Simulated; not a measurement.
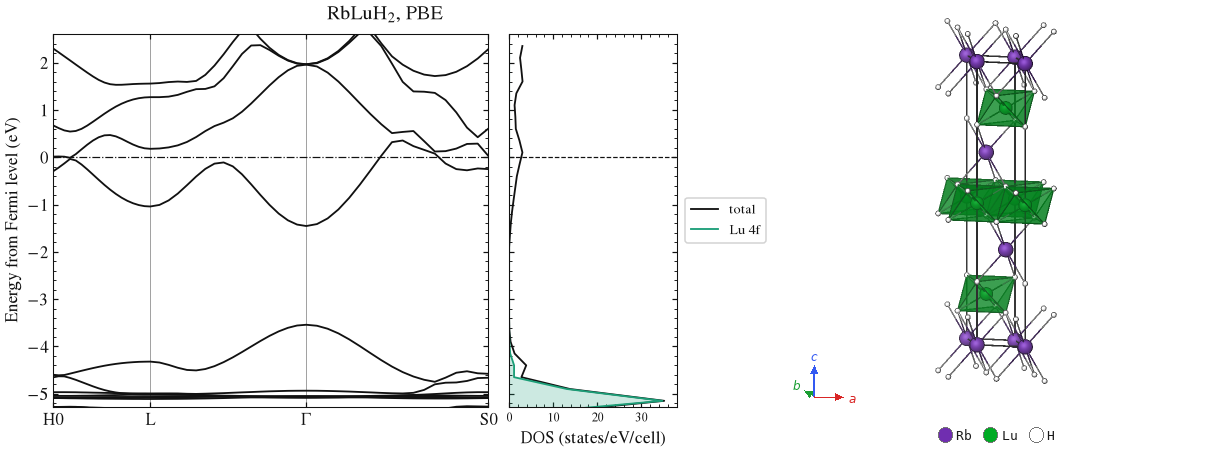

Simulated data, not a measurement (program: the program).

Band structure and density of states, beside the structure. Energies are counted from the Fermi level. The partial curves are projected on Löwdin-orthogonalised atomic shells; they sum to less than the total at higher energies, where shells without a projector contribute.

This input was run:

```
crystal:
  lattice:
    - [3.366118, 0.0, 0.0]
    - [-1.683059, 2.915147, 0.0]
    - [0.0, -1.943428, 6.319718]
  atoms:
    - { symbol: Rb, position: [0.0, 0.0, 0.0] }
    - { symbol: Lu, position: [0.5, 0.0, 0.5] }
    - { symbol: H, position: [0.223, 0.446, 0.669] }
    - { symbol: H, position: [0.777, 0.554, 0.331] }
  symmetry: { tolerance: 0.0003 }
kpoints:
  mp_grid: { grid: [12, 12, 6], shift: [0, 0, 0] }
  band_path:
    path:
      - [0.68242794, -0.36485588, 0.18242794]
      - [0.5, 0.0, 0.0]
      - [0.0, 0.0, 0.0]
      - [0.68242794, -0.34121397, 0.0]
    npoints: 17
magnetization:
  spin_polarized: false
scf:
  occupations: { method: gaussian, width: 0.0923 }
  lower_state_search: "off"
  max_iter: 200
hamiltonian:
  pseudopotentials: { kind: paw }
  xc: pbe
basis:
  ecutwfc: 420
  fft_grid_basis: typed
output:
  forces: true
  stress: true
  eigenvalues: true
  bader: true
  populations: true
  elf: true
  write_potential: true
  volumetric_format: npy
  dos:
    e_range: [-12, 8]
    de: 0.05
    projected: { site_lists: { H: [H], Lu: [Lu], Rb: [Rb] } }
checkpoint:
  read: saved_state
```

Does this material conduct, going by its bands?

A metal: bands cross the Fermi level along this path.

What is the density of states at the Fermi level?

The density of states at the Fermi level is about 2.7 per eV and cell (mean within 0.25 eV), or 0.67 per atom.

What carries the states at the Fermi level?

By projected weight, the states within 0.3 eV of the Fermi level are Lu 5d (80 %) and Rb 5s (10 %).

Which levels at Γ lie nearest to the Fermi level?

At Γ the nearest levels lie 1.46 eV below and 1.96 eV above the Fermi level.

The structure was built from a prototype or by substitution, so it need not be a known phase. The cell is at 8 GPa in this functional. Spin-orbit coupling is left out, which matters for Lu.

Run time: the run behind this (4 atoms in its input) needed 40 s of wall time on one thread (processor not recorded). The program was a development build.
